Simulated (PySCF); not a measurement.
# Run report: Ga, atomic calculation

- system: Ga, configuration 1s2 2s2 2p6 3s2 3p6 3d10 4s2 5s1, multiplicity 2.
- method: unrestricted PBE, def2-QZVPPD, non-relativistic, point nucleus (PySCF)

**Input file**
```python
from pyscf import gto, scf, dft, mp, cc
import basis_set_exchange as bse
mol = gto.M(atom="Ga 0 0 0", charge=0, spin=1, symmetry="D2h",
            basis=gto.basis.parse(bse.get_basis("def2-QZVPPD", elements=["Ga"], fmt="nwchem", header=False)))
mf = dft.UKS(mol, xc="PBE")
mf.irrep_nelec = {'Ag': (7, 6), 'B1g': (1, 1), 'B2g': (1, 1), 'B3g': (1, 1), 'B1u': (2, 2), 'B2u': (2, 2), 'B3u': (2, 2)}
mf.kernel()
```

The script is an equivalent of what the driver set up; the driver started from orbitals of its own, so the log can be shorter than this script's would be, and it computed the properties (radii, ⟨L²⟩, response) afterwards. It held the occupations shell by shell, which the script's counts by irreducible representation don't always enforce.

Hardware: 1 CPU thread, shared host.

The run was one of a batch that the task file lists, launched with:
```bash
OMP_NUM_THREADS=1 python <driver script> TASK.json OUT
```

**Log (extracts)**
```
damping factor = 0
level_shift factor = 0
DIIS = <class 'pyscf.scf.diis.CDIIS'>
diis_start_cycle = 1
diis_space = 10
diis_damp = 0
SCF conv_tol = 1e-09
SCF conv_tol_grad = None
number electrons alpha = 16  beta = 15
XC functionals = PBE
    J. P. Perdew, K. Burke, and M. Ernzerhof.,  Phys. Rev. Lett. 77, 3865 (1996)
    J. P. Perdew, K. Burke, and M. Ernzerhof.,  Phys. Rev. Lett. 78, 1396 (1997)
    J. P. Perdew, K. Burke, and M. Ernzerhof.,  Phys. Rev. Lett. 77, 3865 (1996)
    J. P. Perdew, K. Burke, and M. Ernzerhof.,  Phys. Rev. Lett. 78, 1396 (1997)
cycle= 1 E= -1924.44107708596  delta_E= -0.0121  |g|= 0.303  |ddm|= 0.57
cycle= 2 E= -1924.42186153322  delta_E= 0.0192  |g|=  0.5  |ddm|= 0.369
cycle= 3 E= -1924.45216989421  delta_E= -0.0303  |g|= 0.00185  |ddm|= 0.187
cycle= 4 E= -1924.45217069964  delta_E= -8.05e-07  |g|= 0.00059  |ddm|= 0.0266
cycle= 5 E= -1924.45217077381  delta_E= -7.42e-08  |g|= 3.27e-05  |ddm|= 0.00855
cycle= 6 E= -1924.45217077683  delta_E= -3.03e-09  |g|= 2.5e-06  |ddm|= 0.00362
cycle= 7 E= -1924.45217077685  delta_E= -1.59e-11  |g|= 1.12e-06  |ddm|= 0.000228
converged SCF energy = -1924.45217077685  <S^2> = 0.75001787  2S+1 = 2.0000179
```

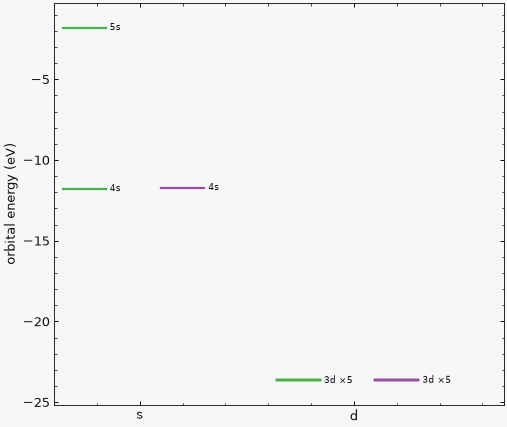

**Figure 1.** Orbital energies of the mean field, from the top down to −23.6 eV, by angular momentum, α spin at the left of each column and β at the right; ×n counts the orbitals under one label. Empty levels that the record names by l alone aren't drawn. The highest filled orbital is 5s α at −1.79 eV, the lowest empty one p α at −5.01 eV.

**Summary**

| quantity | value |
| --- | --- |
| outcome | converged |
| total energy | −1924.4522 hartree |
| kinetic energy | 1921.1805 hartree |
| ⟨S²⟩ | 0.750 |
| SCF iterations | 7 |
| CPU time | 0.86 s (integrals apart) |

**Notes**

The driver held the occupations shell by shell, and empty p levels lie below the filled 5s. This is not the ground configuration of the species.
